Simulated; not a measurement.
# NaFeSi₂O₆ glass: pair distribution functions

A NaFeSi₂O₆ glass at 2.76 g/cm³. The cell comes from a melt at 4500 K, run with the pair potential of Pedone and co-workers (2006) and cooled to 300 K at 20 K/ps; the structure is a snapshot at 300 K. The density is an input, not a result. g(r) compares the number of pairs at each distance with that of a uniform spread of atoms; distances are smeared by 0.07 Å. Other pairs aren't drawn.

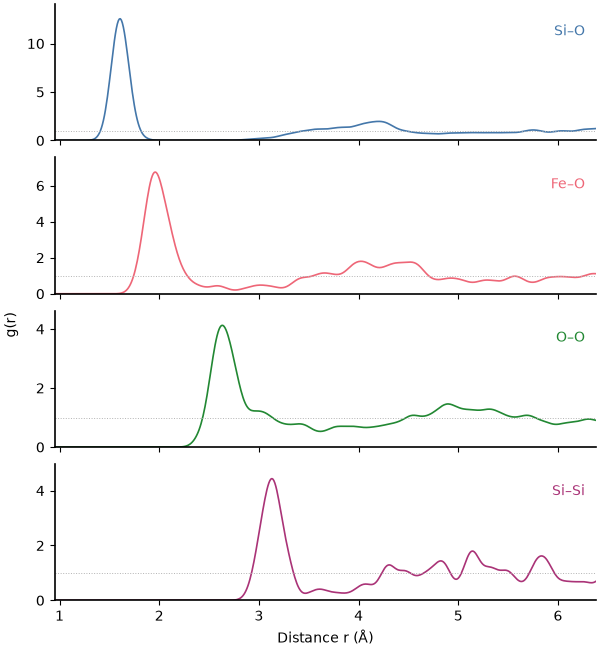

The Si–O bonds average 1.62 Å, with a spread of 0.06 Å, and no Si–O pair lies between 1.86 and 2.60 Å, so neighbours can be counted without a choice of cutoff: every Si atom has four. The first O–O peak is at 2.64 Å, 1.63 times the bond length; in a regular tetrahedron the edge is 1.63 times the distance from the centre to a corner. g(r) of Fe–O peaks at 2.0 Å. Counted to 2.5 Å, a Fe atom has 4.9 O neighbours on average, and 0.1 Å more makes that 5.1. Beyond 6.4 Å, half the width of the box, the cell's own copies would show.

Unless a measurement is named, the values are calculated.

The run (SCF and DOS, PBE, spin-polarised, NaFeSi2O6, 150 atoms, k-mesh 1×1×1, cutoff 420 eV) took 98 s on 16 threads of Arm Neoverse V2, shared host.
